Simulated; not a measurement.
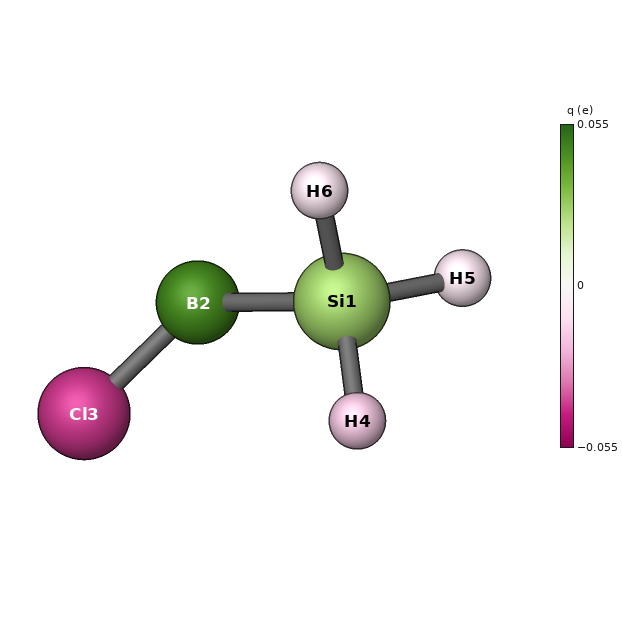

Atoms are coloured by their Mulliken charges. State: neutral, doublet. The geometry was computed by an optimisation with PBE0-D4/def2-TZVP. No frequency run is at hand to confirm it as a minimum. Method: UKS PBE0-D4/def2-TZVP.

List the Mulliken charges.

```
atom  value (e)
 Si1       0.03
  B2       0.05
 Cl3      −0.04
  H4      −0.02
  H5      −0.01
  H6      −0.01
```

Mulliken values depend strongly on the basis set and can even reverse the polarity of a bond.

A run of the PBE0-D4/def2-TZVP relaxation behind this (6 atoms in its input) took 25 s of wall time on 2 threads of Arm Neoverse V2. The host was shared, and the program was a development build.
